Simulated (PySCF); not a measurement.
TeAt (charge +1, triplet)

```xyz
2

Te    0.0000    0.0000   -1.6551
At    0.0000    0.0000    1.0239
```

Core potentials replace the inner electrons of Te and At.

All numbers below come from PBE0/cc-pVDZ(-PP), non-relativistic Hamiltonian with scalar-relativistic core potentials where named, at a bond length of 2.679 Å (PySCF).

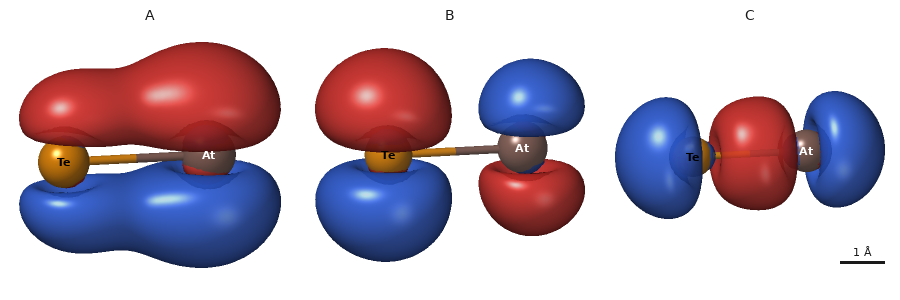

Figure 1. Three frontier β-spin orbitals, each drawn at the value that holds 80 % of its norm (blue and red are the two phases), in no order; of a degenerate pair one member is drawn.

Label each orbital by symmetry, say whether it is occupied, and order them by energy.

Orbital C: σ, occupied in this spin, −15.56 eV; shared between the atoms (Te 50 %, At 50 %).
Orbital A: π, occupied in this spin, −13.73 eV; mainly on At (75 %).
Orbital B: π, empty in this spin, −10.11 eV; mainly on Te (75 %).

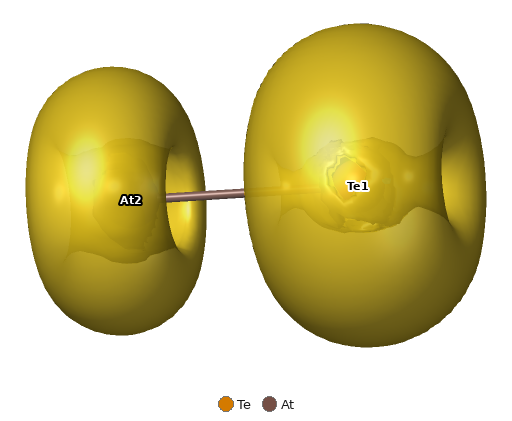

Figure 2. Isosurfaces of the spin density (α minus β) at +0.02 (yellow) and −0.02 e/Å³ (cyan), seen from one side.

Describe the spin distribution.

The unpaired spin (2 electrons) lies mostly on Te1 (about 1.5) and At2 (about 0.5), in electrons by Hirshfeld's partition.

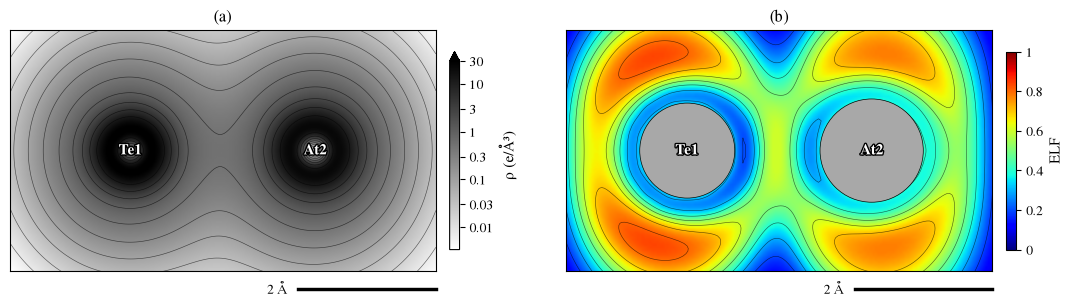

Figure 3. (a) electron density; (b) ELF on a plane that holds the molecular axis. Grey discs cover the atomic cores in the ELF map.

What does the map show?

- The section cuts through Te and At sites.
- Te–At (2.68 Å): ρ is about 0.52 e/Å³ halfway; the ELF reaches about 0.60 near the midpoint.
- The ELF also peaks beside Te1, away from the bonds: non-bonding electrons, paired or unpaired.
